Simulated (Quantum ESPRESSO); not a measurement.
# Al₃InAs₄: an alloy's bands

An alloy of AlAs and InAs with 25 % of InAs (Al₃InAs₄, 16 atoms in one periodic arrangement; its atoms are relaxed, its cell lies between those of the end members). It has the zinc-blende structure. The map gives the weight that the alloy's states hold at each wave vector k of the two-atom cell. For this picture levels are drawn 200 meV wide (full width at half height); bright means much weight. Taken from an LDA calculation by Quantum ESPRESSO (a plane-wave cutoff of 544 eV and 4 × 4 × 4 k-points). Zero is the highest filled state on the path.

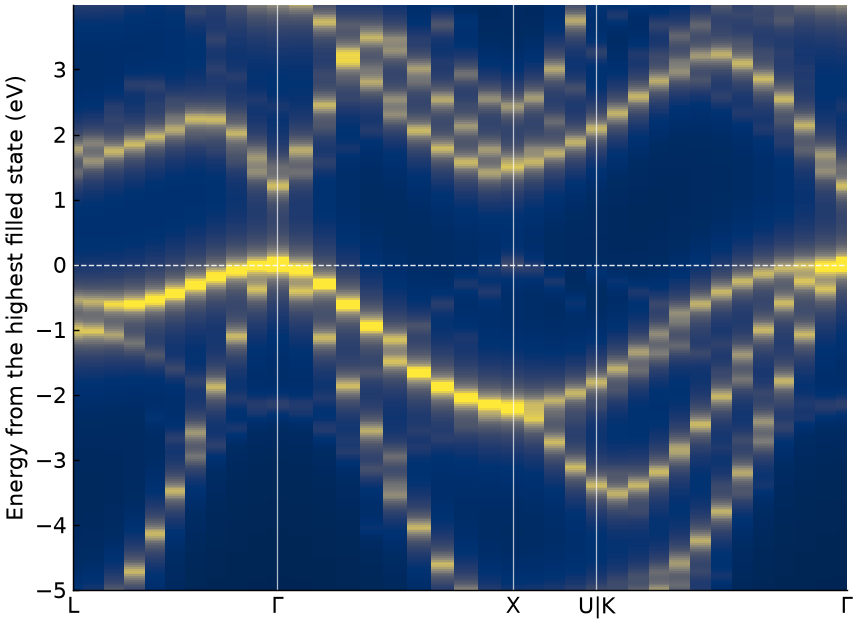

The table counts levels that hold over a fifth of a state; what lies within 0.08 eV is counted together and can hold more than one state. Of the labelled points, Γ has the lowest empty level, at 1.21 eV.

| point | highest filled level (eV) | small-cell states held | lowest empty level (eV) | small-cell states held  |
| --- | --- | --- | --- | --- |
| L | −0.55 | 0.75 | 1.41 | 0.25 |
| Γ | 0.00 | 2.71 | 1.21 | 0.97 |
| X | −2.15 | 0.98 | 1.49 | 0.94 |
| U | −1.81 | 0.93 | 2.09 | 0.92 |
| K | −1.81 | 0.93 | 2.09 | 0.92 |

The functional lowers Γ against X, so which of the two valleys is lower can differ in the real alloy. One arrangement and one direction of each kind are shown; averaging over many would merge split levels into broadened bands. The functional's gaps are too small as a rule. Spin–orbit coupling is left out; with As and In it would split and shift some states.

Wall times in the study that this comes from, which may hold more runs than are used here (Quantum ESPRESSO's pw.x, LDA, Al3InAs4, 16 atoms, cutoff 544.2 eV), all on 4 MPI ranks of Arm Neoverse V1, shared host:

| run | k-mesh | wall time |
| --- | --- | --- |
| SCF | 4×4×4 | 85 s |
| bands at fixed density | – | 3.7 min |

Each time is that of one step. Some steps read the files of earlier runs, which need not all be listed here.

[This study's Quantum ESPRESSO runs used version 7.5.]
